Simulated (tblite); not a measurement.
## Geometry relaxation, with input and output: B2NH6 (charge −1)

B2NH6, charge −1, SMILES BN[BH3-], computed with GFN2-xTB geometry optimisation, gas phase (tblite 0.8.0).

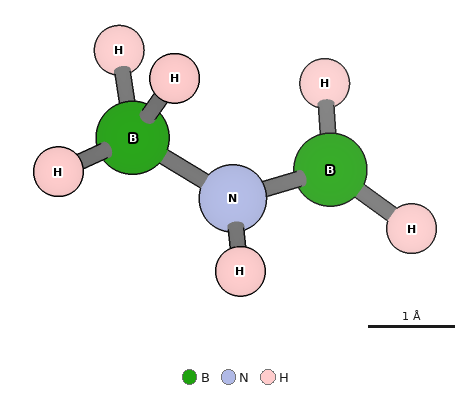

**Figure 1.** The structure as given in the input (ball-and-stick view, seen at a tilt).

The input
```
{"job": {"kind": "relax", "xc": "GFN2-xTB", "basis": "xTB"}, "charge": -1, "multiplicity": 1}
B      1.286700     0.100900     0.116500
N     -0.039500    -0.459000     0.114700
B     -1.228600     0.187300    -0.171600
H      2.220400    -0.561500     0.396400
H      1.387300     1.263100    -0.175700
H     -0.105000    -1.448700     0.393300
H     -1.210500     1.364100    -0.503100
H     -2.274100    -0.410000    -0.110800
H     -1.315400     0.583100     0.973500
```

The first line tells a small driver script what to run in tblite; the rest is the geometry in Å.

Run on 1 CPU thread, shared host.

Launched with:
```bash
OMP_NUM_THREADS=1 python <driver script> task.json out
```

The program's output
```
step      E/eV     max force
  0    -234.51576    8.197
  1    -235.38082    2.839
  2    -235.73518    1.971
  3    -236.13250    1.365
  4    -236.21460    0.819
  5    -236.28891    0.707
  6    -236.30843    0.509
  7    -236.32496    0.349
  8    -236.33684    0.294
  9    -236.34629    0.252
 10    -236.35431    0.253
 11    -236.36386    0.315
 12    -236.37352    0.258
 13    -236.37929    0.212
 14    -236.38386    0.200
 15    -236.38875    0.196
 16    -236.39290    0.229
 17    -236.39689    0.192
 18    -236.40044    0.182
 19    -236.40318    0.164
 20    -236.40583    0.169
 21    -236.40836    0.162
 22    -236.41000    0.142
 23    -236.41088    0.094
 24    -236.41133    0.055
 25    -236.41165    0.047
 26    -236.41193    0.061
 27    -236.41214    0.055
 28    -236.41229    0.036
 29    -236.41243    0.040
 30    -236.41262    0.047
 31    -236.41298    0.091
 32    -236.41373    0.146
 33    -236.41535    0.212
 34    -236.41808    0.272
 35    -236.42148    0.252
 36    -236.42661    0.146
 37    -236.42855    0.114
 38    -236.42957    0.115
 39    -236.43045    0.092
 40    -236.43146    0.102
 41    -236.43292    0.120
 42    -236.43362    0.079
 43    -236.43389    0.027
 44    -236.43393    0.020
 45    -236.43395    0.015
 46    -236.43399    0.017
 47    -236.43402    0.013
 48    -236.43405    0.012
 49    -236.43406    0.011
 50    -236.43408    0.011
 51    -236.43409    0.012
 52    -236.43411    0.010
 53    -236.43413    0.010
```

Trajectory as extended XYZ (Å, eV, eV/Å), 23 of the 54 frames kept, from step=0 to step=53
```
9
Properties=species:S:1:pos:R:3:forces:R:3 step=0 energy=-234.51576
B     1.2867    0.1009    0.1165   -2.6870  -0.7540  -0.3700
N    -0.0395   -0.4590    0.1147    7.7450  -2.5240  -0.9130
B    -1.2286    0.1873   -0.1716   -3.9650   3.4910   2.3380
H     2.2204   -0.5615    0.3964    0.2550  -0.1270   0.1990
H     1.3873    1.2631   -0.1757    0.1660  -0.4550   0.0580
H    -0.1050   -1.4487    0.3933    0.0510   0.6390  -0.2360
H    -1.2105    1.3641   -0.5031    0.0520  -0.5650  -1.9540
H    -2.2741   -0.4100   -0.1108   -0.1460  -0.5620  -1.5260
H    -1.3154    0.5831    0.9735   -1.4700   0.8560   2.4040
9
Properties=species:S:1:pos:R:3:forces:R:3 step=2 energy=-235.73518
B     1.2727    0.0987    0.1083    0.4100  -0.3290  -0.0970
N     0.0705   -0.5148    0.0776   -0.6130   0.9160  -1.1990
B    -1.2945    0.2619   -0.0912    0.4560   0.1950   1.9080
H     2.2277   -0.5619    0.4013    0.3310   0.0870   0.0930
H     1.3905    1.2482   -0.1740    0.0860  -0.1790  -0.0150
H    -0.1009   -1.4416    0.3895    0.1550  -0.6910   0.1240
H    -1.2107    1.3507   -0.5630   -0.0990  -0.2340  -1.3720
H    -2.2796   -0.4275   -0.1576    0.0000  -0.2500  -1.1140
H    -1.3545    0.6054    1.0423   -0.7250   0.4870   1.6710
9
Properties=species:S:1:pos:R:3:forces:R:3 step=5 energy=-236.28891
B     1.2890    0.0697    0.0884   -0.2190  -0.0320  -0.1430
N     0.0471   -0.5047    0.0163    0.2480   0.6040   0.2700
B    -1.2936    0.3013    0.0407   -0.1460   0.0080   0.1640
H     2.2647   -0.5585    0.4114   -0.0330  -0.0120  -0.0770
H     1.4058    1.2282   -0.1757    0.1370  -0.2360  -0.0080
H    -0.0738   -1.4413    0.3689   -0.0180  -0.1760  -0.1430
H    -1.2250    1.3007   -0.6749   -0.0880  -0.4020   0.0850
H    -2.2581   -0.4350   -0.2567    0.3520   0.2010  -0.0880
H    -1.4349    0.6590    1.2148   -0.2330   0.0440  -0.0600
9
Properties=species:S:1:pos:R:3:forces:R:3 step=7 energy=-236.32496
B     1.2847    0.0634    0.0773    0.2260   0.1410   0.0320
N     0.0390   -0.4809    0.0351    0.1900  -0.0180   0.2810
B    -1.2970    0.3017    0.0560   -0.1520   0.1520   0.2480
H     2.2697   -0.5594    0.4079   -0.1530  -0.0500  -0.1530
H     1.4179    1.2147   -0.1776    0.1300  -0.0480  -0.0590
H    -0.0671   -1.4368    0.3498   -0.0810  -0.0390  -0.1180
H    -1.2338    1.2671   -0.6818   -0.0320  -0.0550   0.0710
H    -2.2308   -0.4216   -0.2742    0.0630  -0.0630  -0.0100
H    -1.4613    0.6710    1.2407   -0.1920  -0.0190  -0.2910
9
Properties=species:S:1:pos:R:3:forces:R:3 step=10 energy=-236.35431
B     1.2992    0.0694    0.0761   -0.0150   0.0000   0.1050
N     0.0490   -0.4608    0.0836   -0.0990  -0.0260   0.0760
B    -1.3073    0.3100    0.0827    0.1370  -0.1040  -0.1380
H     2.2612   -0.5700    0.3864    0.1360  -0.1710  -0.1180
H     1.4435    1.2081   -0.1874    0.1200   0.1640  -0.0540
H    -0.0708   -1.4372    0.3245    0.0090   0.0450   0.0230
H    -1.2431    1.2444   -0.6758    0.0140   0.2210  -0.0240
H    -2.2073   -0.4233   -0.2839   -0.0920  -0.2220   0.0210
H    -1.5031    0.6787    1.2270   -0.2090   0.0930   0.1090
9
Properties=species:S:1:pos:R:3:forces:R:3 step=12 energy=-236.37352
B     1.3104    0.0762    0.0863   -0.1490  -0.0350   0.0310
N     0.0537   -0.4465    0.1307    0.0240   0.1010  -0.1220
B    -1.3056    0.3087    0.0923   -0.0820  -0.0640  -0.2360
H     2.2644   -0.5950    0.3560    0.1400  -0.0960  -0.1120
H     1.4755    1.2175   -0.2000    0.0490  -0.0590   0.0810
H    -0.0749   -1.4352    0.3081    0.0770   0.0940   0.1400
H    -1.2485    1.2493   -0.6702    0.0310   0.0920  -0.0010
H    -2.1982   -0.4472   -0.2871    0.0500  -0.1060   0.0270
H    -1.5555    0.6914    1.2172   -0.1410   0.0720   0.1920
9
Properties=species:S:1:pos:R:3:forces:R:3 step=14 energy=-236.38386
B     1.3136    0.0780    0.0935    0.0240  -0.0470  -0.0380
N     0.0541   -0.4358    0.1472    0.0130   0.1080  -0.1310
B    -1.3098    0.3072    0.0899   -0.1640   0.0680  -0.0110
H     2.2736   -0.6135    0.3324   -0.0150   0.0120  -0.1090
H     1.4960    1.2189   -0.2018    0.0120  -0.1370   0.1380
H    -0.0719   -1.4274    0.3075    0.0630   0.0870   0.1690
H    -1.2500    1.2569   -0.6699   -0.0010  -0.0310   0.0380
H    -2.1908   -0.4675   -0.2895    0.0970  -0.0130   0.0090
H    -1.5935    0.7024    1.2239   -0.0290  -0.0480  -0.0650
9
Properties=species:S:1:pos:R:3:forces:R:3 step=17 energy=-236.39689
B     1.3209    0.0730    0.0947    0.0550  -0.0170  -0.0970
N     0.0523   -0.4139    0.1479   -0.0280  -0.0300   0.0550
B    -1.3299    0.3133    0.0860    0.1270   0.0110   0.1430
H     2.2814   -0.6333    0.2917   -0.0850  -0.0170  -0.0440
H     1.5207    1.2060   -0.1838    0.0440   0.0690   0.0670
H    -0.0607   -1.4033    0.3325   -0.0410   0.0700   0.1030
H    -1.2537    1.2633   -0.6655   -0.0940  -0.0210  -0.0170
H    -2.1724   -0.4923   -0.2921   -0.0160   0.0310  -0.0680
H    -1.6374    0.7065    1.2218    0.0390  -0.0950  -0.1420
9
Properties=species:S:1:pos:R:3:forces:R:3 step=19 energy=-236.40318
B     1.3283    0.0703    0.0885   -0.0480   0.0330  -0.0650
N     0.0534   -0.3990    0.1615    0.0430  -0.0040   0.0680
B    -1.3336    0.3164    0.0919    0.1310  -0.0830  -0.0540
H     2.2780   -0.6484    0.2614   -0.0220  -0.0710  -0.0170
H     1.5419    1.2037   -0.1699    0.0430   0.1130   0.0210
H    -0.0589   -1.3854    0.3520   -0.0660  -0.0170   0.0910
H    -1.2639    1.2638   -0.6602   -0.0800   0.0130  -0.0620
H    -2.1598   -0.5041   -0.2972   -0.0230   0.0440  -0.0820
H    -1.6640    0.7020    1.2051    0.0230  -0.0290   0.0990
9
Properties=species:S:1:pos:R:3:forces:R:3 step=22 energy=-236.41000
B     1.3340    0.0718    0.0741    0.0130   0.0350   0.0490
N     0.0580   -0.3865    0.1790    0.0240  -0.0010   0.0190
B    -1.3264    0.3131    0.0919   -0.1130   0.0250  -0.0820
H     2.2701   -0.6704    0.2285   -0.0010  -0.0180  -0.0220
H     1.5666    1.2128   -0.1513   -0.0010   0.0010  -0.0350
H    -0.0641   -1.3679    0.3871   -0.0040  -0.0230   0.0390
H    -1.2837    1.2646   -0.6632    0.0110  -0.0120  -0.0110
H    -2.1491   -0.5093   -0.3139    0.0280   0.0190  -0.0460
H    -1.6842    0.6911    1.2010    0.0440  -0.0260   0.0890
9
Properties=species:S:1:pos:R:3:forces:R:3 step=24 energy=-236.41133
B     1.3344    0.0733    0.0736    0.0040  -0.0030   0.0490
N     0.0588   -0.3867    0.1779   -0.0300   0.0030   0.0220
B    -1.3293    0.3136    0.0878   -0.0330   0.0220   0.0280
H     2.2689   -0.6731    0.2252   -0.0020   0.0060  -0.0150
H     1.5676    1.2150   -0.1495   -0.0030  -0.0140  -0.0430
H    -0.0651   -1.3668    0.3970    0.0120   0.0220   0.0060
H    -1.2862    1.2645   -0.6664    0.0150   0.0030   0.0080
H    -2.1480   -0.5073   -0.3202    0.0020  -0.0030  -0.0360
H    -1.6799    0.6868    1.2078    0.0340  -0.0380  -0.0200
9
Properties=species:S:1:pos:R:3:forces:R:3 step=26 energy=-236.41193
B     1.3345    0.0741    0.0772   -0.0230  -0.0070   0.0100
N     0.0580   -0.3850    0.1812   -0.0130   0.0200   0.0080
B    -1.3331    0.3149    0.0875    0.0500  -0.0150   0.0320
H     2.2684   -0.6747    0.2214   -0.0040   0.0110   0.0010
H     1.5692    1.2148   -0.1523   -0.0050  -0.0210  -0.0290
H    -0.0649   -1.3650    0.4010    0.0040   0.0190   0.0080
H    -1.2864    1.2647   -0.6665    0.0090   0.0200   0.0120
H    -2.1466   -0.5072   -0.3253   -0.0130  -0.0050  -0.0250
H    -1.6779    0.6828    1.2091   -0.0040  -0.0210  -0.0170
9
Properties=species:S:1:pos:R:3:forces:R:3 step=29 energy=-236.41243
B     1.3336    0.0747    0.0799    0.0100   0.0010  -0.0290
N     0.0569   -0.3812    0.1871    0.0170  -0.0100  -0.0080
B    -1.3319    0.3143    0.0885   -0.0050  -0.0010  -0.0200
H     2.2667   -0.6763    0.2164   -0.0030   0.0060   0.0190
H     1.5715    1.2127   -0.1572   -0.0080  -0.0050  -0.0190
H    -0.0649   -1.3606    0.4070   -0.0050  -0.0080   0.0180
H    -1.2863    1.2670   -0.6638    0.0150   0.0110   0.0250
H    -2.1452   -0.5078   -0.3326    0.0130   0.0090  -0.0060
H    -1.6791    0.6766    1.2079   -0.0340  -0.0040   0.0200
9
Properties=species:S:1:pos:R:3:forces:R:3 step=31 energy=-236.41298
B     1.3331    0.0748    0.0789    0.0330  -0.0080  -0.0400
N     0.0570   -0.3791    0.1901    0.0070  -0.0410  -0.0060
B    -1.3291    0.3130    0.0882   -0.0820   0.0380  -0.0100
H     2.2647   -0.6758    0.2154    0.0170  -0.0100   0.0280
H     1.5714    1.2091   -0.1657   -0.0010   0.0390  -0.0250
H    -0.0651   -1.3568    0.4158   -0.0040  -0.0230   0.0210
H    -1.2833    1.2719   -0.6579    0.0180  -0.0040   0.0330
H    -2.1433   -0.5071   -0.3414    0.0390   0.0230   0.0030
H    -1.6840    0.6693    1.2097   -0.0260  -0.0130  -0.0040
9
Properties=species:S:1:pos:R:3:forces:R:3 step=34 energy=-236.41808
B     1.3327    0.0731    0.0572   -0.0250  -0.0360  -0.0580
N     0.0591   -0.3680    0.2185   -0.0820  -0.1120   0.0200
B    -1.3229    0.3106    0.0876   -0.2170   0.1220   0.1100
H     2.2539   -0.6716    0.2203    0.1580  -0.0870   0.0590
H     1.5666    1.1829   -0.2672    0.0220   0.1380  -0.0460
H    -0.0684   -1.3288    0.5085    0.0340  -0.0110   0.0150
H    -1.2450    1.3213   -0.5856   -0.0290  -0.0550   0.0500
H    -2.1126   -0.4904   -0.4318    0.1030   0.0930   0.0330
H    -1.7422    0.5902    1.2257    0.0360  -0.0530  -0.1820
9
Properties=species:S:1:pos:R:3:forces:R:3 step=36 energy=-236.42661
B     1.3270    0.0672    0.0262   -0.0670  -0.0350   0.0240
N     0.0569   -0.3668    0.2416   -0.0370  -0.0110  -0.0020
B    -1.3271    0.3137    0.0922   -0.0130   0.0350   0.1200
H     2.2531   -0.6612    0.2464    0.1330  -0.0390   0.0010
H     1.5517    1.1595   -0.3753    0.0030   0.0020  -0.0120
H    -0.0691   -1.3087    0.5894    0.0510   0.0010   0.0180
H    -1.2034    1.3628   -0.5030   -0.1100  -0.0120   0.0020
H    -2.0759   -0.4583   -0.5102    0.0170   0.0780  -0.0080
H    -1.7920    0.5112    1.2258    0.0230  -0.0180  -0.1430
9
Properties=species:S:1:pos:R:3:forces:R:3 step=39 energy=-236.43045
B     1.3248    0.0610    0.0137    0.0740   0.0020   0.0330
N     0.0552   -0.3544    0.2650    0.0440  -0.0160   0.0070
B    -1.3317    0.3166    0.0999    0.0540  -0.0160  -0.0700
H     2.2585   -0.6722    0.2308    0.0000   0.0280  -0.0090
H     1.5620    1.1474   -0.4095   -0.0420  -0.0790   0.0000
H    -0.0642   -1.2856    0.6422    0.0180  -0.0160   0.0000
H    -1.2072    1.3785   -0.4672   -0.0820   0.0420  -0.0080
H    -2.0489   -0.4438   -0.5510   -0.0190   0.0340  -0.0140
H    -1.8273    0.4718    1.2093   -0.0470   0.0200   0.0620
9
Properties=species:S:1:pos:R:3:forces:R:3 step=41 energy=-236.43292
B     1.3251    0.0545    0.0047    0.1180   0.0230   0.0030
N     0.0584   -0.3490    0.2836    0.0110  -0.0470   0.0150
B    -1.3267    0.3160    0.1010   -0.0740   0.0550  -0.0370
H     2.2630   -0.6707    0.2301   -0.0120   0.0180   0.0030
H     1.5572    1.1248   -0.4583   -0.0370  -0.0590   0.0040
H    -0.0585   -1.2687    0.6905    0.0060   0.0050  -0.0150
H    -1.2087    1.4022   -0.4271   -0.0350  -0.0130   0.0220
H    -2.0279   -0.4207   -0.5955    0.0160   0.0120   0.0070
H    -1.8607    0.4310    1.2041    0.0070   0.0060   0.0000
9
Properties=species:S:1:pos:R:3:forces:R:3 step=43 energy=-236.43389
B     1.3275    0.0509    0.0027    0.0240   0.0070  -0.0070
N     0.0608   -0.3509    0.2879   -0.0130  -0.0140   0.0070
B    -1.3270    0.3181    0.1007   -0.0190   0.0160   0.0050
H     2.2678   -0.6642    0.2386    0.0090  -0.0050   0.0080
H     1.5469    1.1102   -0.4846    0.0000  -0.0060  -0.0010
H    -0.0546   -1.2661    0.7061   -0.0100   0.0220  -0.0130
H    -1.2094    1.4130   -0.4073   -0.0100  -0.0080   0.0170
H    -2.0202   -0.4057   -0.6129    0.0040  -0.0140  -0.0050
H    -1.8705    0.4142    1.2020    0.0160   0.0030  -0.0110
9
Properties=species:S:1:pos:R:3:forces:R:3 step=46 energy=-236.43399
B     1.3283    0.0506    0.0024   -0.0020  -0.0050   0.0000
N     0.0608   -0.3503    0.2880    0.0030   0.0010  -0.0020
B    -1.3282    0.3187    0.1007    0.0090  -0.0090  -0.0040
H     2.2688   -0.6646    0.2395    0.0000   0.0000   0.0060
H     1.5467    1.1091   -0.4865    0.0050  -0.0020  -0.0020
H    -0.0555   -1.2647    0.7069   -0.0070   0.0130  -0.0090
H    -1.2101    1.4139   -0.4043   -0.0110   0.0030   0.0020
H    -2.0194   -0.4065   -0.6144    0.0040  -0.0020   0.0000
H    -1.8701    0.4131    1.2009    0.0000   0.0010   0.0090
9
Properties=species:S:1:pos:R:3:forces:R:3 step=48 energy=-236.43405
B     1.3289    0.0499    0.0018    0.0010   0.0000   0.0020
N     0.0611   -0.3493    0.2877    0.0000  -0.0030  -0.0020
B    -1.3280    0.3185    0.1004   -0.0010  -0.0020  -0.0020
H     2.2695   -0.6650    0.2406   -0.0050   0.0020   0.0040
H     1.5470    1.1081   -0.4879    0.0090  -0.0020  -0.0040
H    -0.0571   -1.2627    0.7076   -0.0010   0.0020  -0.0050
H    -1.2123    1.4148   -0.4020   -0.0070   0.0050  -0.0060
H    -2.0183   -0.4072   -0.6161    0.0070   0.0050   0.0080
H    -1.8695    0.4121    1.2012   -0.0030  -0.0070   0.0060
9
Properties=species:S:1:pos:R:3:forces:R:3 step=51 energy=-236.43409
B     1.3298    0.0497    0.0022   -0.0010   0.0060  -0.0010
N     0.0614   -0.3484    0.2868   -0.0040   0.0050  -0.0040
B    -1.3282    0.3185    0.1006   -0.0020   0.0110   0.0030
H     2.2696   -0.6656    0.2416   -0.0030  -0.0020   0.0040
H     1.5493    1.1077   -0.4874    0.0080  -0.0010  -0.0020
H    -0.0585   -1.2622    0.7049    0.0040  -0.0070   0.0020
H    -1.2160    1.4149   -0.4034    0.0000   0.0010  -0.0010
H    -2.0173   -0.4081   -0.6147   -0.0040  -0.0030   0.0050
H    -1.8689    0.4127    1.2026    0.0020  -0.0090  -0.0060
9
Properties=species:S:1:pos:R:3:forces:R:3 step=53 energy=-236.43413
B     1.3300    0.0500    0.0023   -0.0010   0.0020  -0.0030
N     0.0613   -0.3476    0.2862   -0.0010   0.0030   0.0000
B    -1.3286    0.3192    0.1007    0.0010   0.0040  -0.0010
H     2.2690   -0.6661    0.2426   -0.0020  -0.0020   0.0040
H     1.5518    1.1072   -0.4883    0.0030  -0.0020   0.0010
H    -0.0592   -1.2616    0.7041    0.0070   0.0030  -0.0010
H    -1.2178    1.4158   -0.4036    0.0000  -0.0030   0.0030
H    -2.0165   -0.4088   -0.6138   -0.0100  -0.0020  -0.0010
H    -1.8688    0.4112    1.2029    0.0010  -0.0020  -0.0030
```

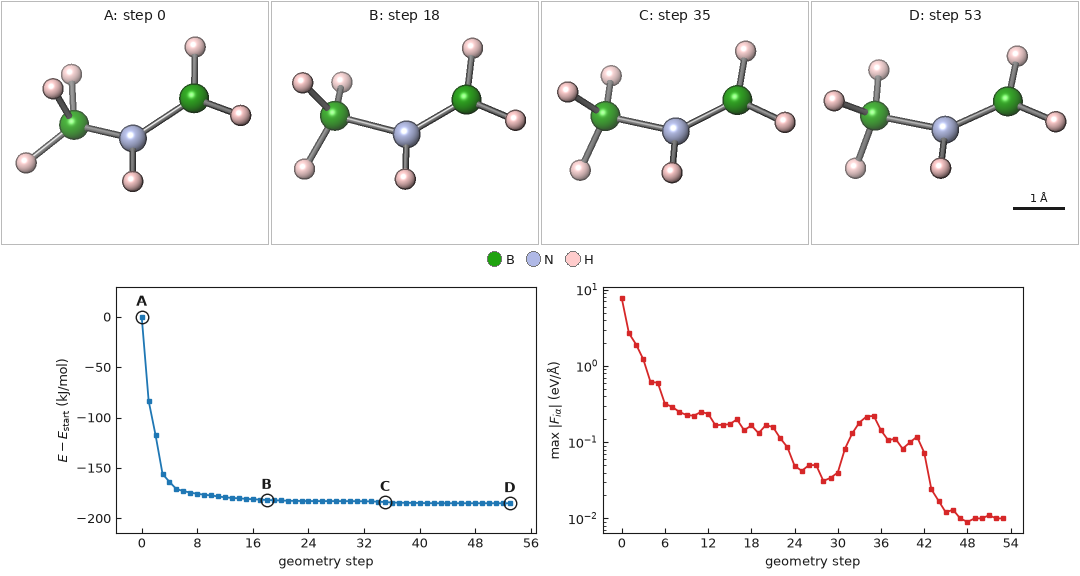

**Figure 2.** Frames of the relaxation (ball-and-stick view, seen at a tilt) above the curves, on which the letters mark them (steps are counted from 0).

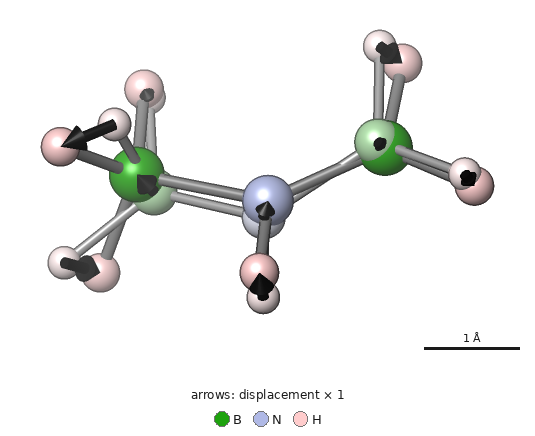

**Figure 3.** Start (faint) and end (solid) with the displacements as black arrows, at true length (ball-and-stick view, seen at a tilt). The two geometries are laid on each other by the best rigid fit. The atom that moves furthest after the best rigid fit is H9 (0.64 Å). Largest moves by element: H 0.64 Å, B 0.32 Å, N 0.22 Å. Distances before and after: N2–B3 1.383 → 1.553 Å, B1–N2 1.440 → 1.360 Å, B1–H4 1.179 → 1.205 Å, B3–H8 1.206 → 1.230 Å. Among the angles that change: H7–B3–H9 86.7° → 110.2°, N2–B3–H9 91.1° → 108.5°, H8–B3–H9 93.0° → 108.6°. Over 53 geometry steps the energy falls by 185.1 kJ/mol. Largest force component: 7.7 eV/Å at the start, 0.01 eV/Å at the end. (Atoms are counted from 1 in the order of the input.)

Key numbers

| quantity | value |
| --- | --- |
| outcome | converged |
| total energy | −236.4341 eV |
| peak memory | 0.36 GiB |

Time and hardware: the GFN2-xTB geometry optimisation behind this (9 atoms in its input) took 0.2 s on one thread of Arm Neoverse V2. The machine was shared, so the time is rough.
